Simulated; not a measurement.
**TiF4: frequency calculation**

- system: TiF4
- method: HF/3-21G, RHF

The geometry was optimised with HF/3-21G. Figures and captions count atoms from 1; the log counts them from 0 in places.

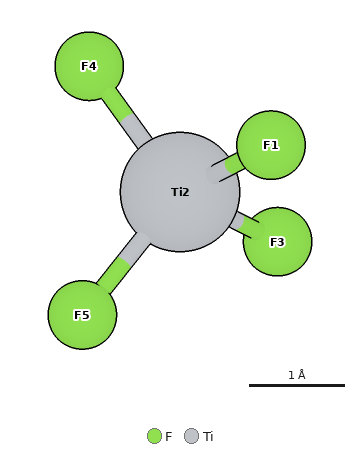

Figure 1. The input geometry (ball-and-stick view, seen at a tilt; atoms are numbered from 1 in the order of the input). Sticks mark near contacts.

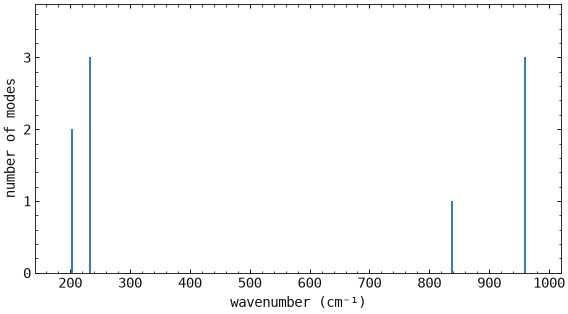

Figure 2. Harmonic vibrational wavenumbers from the force constants; neighbouring modes closer than 3 cm⁻¹ are counted in one stick. 9 modes from 202 to 960 cm⁻¹, none imaginary.

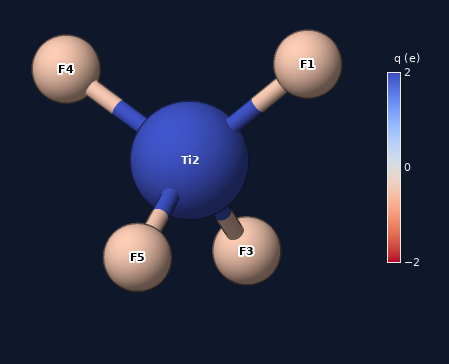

Figure 3. Mulliken charges, as the colour of each atom (ball-and-stick view, seen at a tilt; atoms are numbered from 1 in the order of the input; Mulliken charges depend strongly on the basis). By element: F −0.48 and Ti +1.92 e.

These pictures come from the run below.

The input:
```yaml
crystal:
  periodic: [false, false, false]
  atoms:
    - {symbol: F, position_ang: [0.173094, -0.747971, 1.538548]}
    - {symbol: Ti, position_ang: [-0.000002, 0.000005, 0.000001]}
    - {symbol: F, position_ang: [-1.235672, 1.193115, 0.078531]}
    - {symbol: F, position_ang: [-0.422836, -1.186930, -1.170023]}
    - {symbol: F, position_ang: [1.485406, 0.741801, -0.447056]}
basis:
  gaussian:
    orbitals: 3-21G.json
hamiltonian:
  xc: hf
phonons:
  temperatures: {t_min: 298.15, t_max: 298.15, t_step: 1}
```

Launch command:
```bash
dft run input.yaml --threads 1 --pin off --max-ram 3480MiB --events-out events.jsonl --progress --plain --runs-dir runs
```

Log:
```
Functional definition: HF
  name "HF"
  exchange = exact_x
  correlation = 0
690 factors; integrals over basis functions are off by at most 5.4e-5 eV
mean field evaluation 1: about -33739.4874 eV, gradient 6.7e1 eV
mean field evaluation 2: about -33739.5590 eV, gradient 6.7e1 eV
mean field evaluation 4: about -33748.4796 eV, gradient 3.0e0 eV
mean field evaluation 8: about -33748.5211 eV, gradient 7.9e-2 eV
mean field -33748.52117066 eV, -1240.2352774526 hartree, gradient 2.1e-5 eV, S^2 0.000000; 0 other end points of the search recorded, 0 dependent functions left out
the calculation of the forces begins
reference -33748.52117066 eV, -1240.2352774526 hartree; 29, 29 occupied and 36, 36 virtual orbitals, 690 factors
these checks for a lower state are left out or cut short: stability, starts, cluster_reference, orbital_swaps, neighbouring_geometries, increment
690 factors; integrals over basis functions are off by at most 5.4e-5 eV
mean field evaluation 16: about -33748.3679 eV, gradient 1.2e0 eV
mean field -33748.52116439 eV, -1240.2352772220 hartree, gradient 4.3e-6 eV, S^2 0.000000; 0 other end points of the search recorded, 0 dependent functions left out
the calculation of the forces begins
reference -33748.52116439 eV, -1240.2352772220 hartree; 29, 29 occupied and 36, 36 virtual orbitals, 690 factors
these checks for a lower state are left out or cut short: stability, starts, cluster_reference, orbital_swaps, neighbouring_geometries, increment
690 factors; integrals over basis functions are off by at most 5.4e-5 eV
mean field evaluation 32: about -33748.5212 eV, gradient 2.5e-6 eV
mean field -33748.52116441 eV, -1240.2352772229 hartree, gradient 4.3e-6 eV, S^2 0.000000; 0 other end points of the search recorded, 0 dependent functions left out
the calculation of the forces begins
reference -33748.52116441 eV, -1240.2352772229 hartree; 29, 29 occupied and 36, 36 virtual orbitals, 690 factors
these checks for a lower state are left out or cut short: stability, starts, cluster_reference, orbital_swaps, neighbouring_geometries, increment
690 factors; integrals over basis functions are off by at most 5.4e-5 eV
mean field -33748.52114162 eV, -1240.2352763853 hartree, gradient 4.3e-6 eV, S^2 0.000000; 0 other end points of the search recorded, 0 dependent functions left out
the calculation of the forces begins
reference -33748.52114162 eV, -1240.2352763853 hartree; 29, 29 occupied and 36, 36 virtual orbitals, 690 factors
these checks for a lower state are left out or cut short: stability, starts, cluster_reference, orbital_swaps, neighbouring_geometries, increment
690 factors; integrals over basis functions are off by at most 5.4e-5 eV
mean field -33748.52114108 eV, -1240.2352763654 hartree, gradient 4.3e-6 eV, S^2 0.000000; 0 other end points of the search recorded, 0 dependent functions left out
the calculation of the forces begins
reference -33748.52114108 eV, -1240.2352763654 hartree; 29, 29 occupied and 36, 36 virtual orbitals, 690 factors
these checks for a lower state are left out or cut short: stability, starts, cluster_reference, orbital_swaps, neighbouring_geometries, increment
690 factors; integrals over basis functions are off by at most 5.4e-5 eV
mean field -33748.52106244 eV, -1240.2352734755 hartree, gradient 4.3e-6 eV, S^2 0.000000; 0 other end points of the search recorded, 0 dependent functions left out
the calculation of the forces begins
reference -33748.52106244 eV, -1240.2352734755 hartree; 29, 29 occupied and 36, 36 virtual orbitals, 690 factors
these checks for a lower state are left out or cut short: stability, starts, cluster_reference, orbital_swaps, neighbouring_geometries, increment
690 factors; integrals over basis functions are off by at most 5.4e-5 eV
mean field evaluation 64: about -33748.5210 eV, gradient 1.2e-3 eV
mean field -33748.52106287 eV, -1240.2352734913 hartree, gradient 4.3e-6 eV, S^2 0.000000; 0 other end points of the search recorded, 0 dependent functions left out
the calculation of the forces begins
reference -33748.52106287 eV, -1240.2352734913 hartree; 29, 29 occupied and 36, 36 virtual orbitals, 690 factors
these checks for a lower state are left out or cut short: stability, starts, cluster_reference, orbital_swaps, neighbouring_geometries, increment
690 factors; integrals over basis functions are off by at most 5.4e-5 eV
mean field -33748.52097237 eV, -1240.2352701653 hartree, gradient 4.3e-6 eV, S^2 0.000000; 0 other end points of the search recorded, 0 dependent functions left out
the calculation of the forces begins
reference -33748.52097237 eV, -1240.2352701653 hartree; 29, 29 occupied and 36, 36 virtual orbitals, 690 factors
these checks for a lower state are left out or cut short: stability, starts, cluster_reference, orbital_swaps, neighbouring_geometries, increment
690 factors; integrals over basis functions are off by at most 5.4e-5 eV
mean field -33748.52097380 eV, -1240.2352702181 hartree, gradient 4.3e-6 eV, S^2 0.000000; 0 other end points of the search recorded, 0 dependent functions left out
the calculation of the forces begins
reference -33748.52097380 eV, -1240.2352702181 hartree; 29, 29 occupied and 36, 36 virtual orbitals, 690 factors
Total energy: -33748.52117066 eV, -1240.2352774526 hartree
Atom 0 at     0.173094    -0.747971     1.538548 Å, force     0.000001     0.000104    -0.000258 eV/Å
Atom 1 at    -0.000002     0.000005     0.000001 Å, force     0.000000    -0.000000    -0.000000 eV/Å
Atom 2 at    -1.235672     1.193115     0.078531 Å, force     0.000200    -0.000188    -0.000047 eV/Å
Atom 3 at    -0.422836    -1.186930    -1.170023 Å, force     0.000037     0.000187     0.000202 eV/Å
Atom 4 at     1.485406     0.741801    -0.447056 Å, force    -0.000237    -0.000103     0.000102 eV/Å
Dipole moment:     0.000000    -0.000000     0.000000 e Å
Vibrations: 202.48 202.49 232.57 232.58 232.58 837.46 959.62 959.62 959.63 cm⁻¹, zero-point energy 0.298741 eV
```

Key numbers:

```tsv
quantity	value
outcome	converged
total energy	−1240.235277 hartree
basis functions	65
largest force	0.000 eV/Å
zero-point energy	0.010979 hartree
dipole moment	0.00 D
wavenumbers, lowest and highest	202 and 960 cm⁻¹
hardware	1 thread of Arm Neoverse V2, 24 GiB of memory available, shared host
wall time	5.7 s
peak memory	0.11 GiB
```
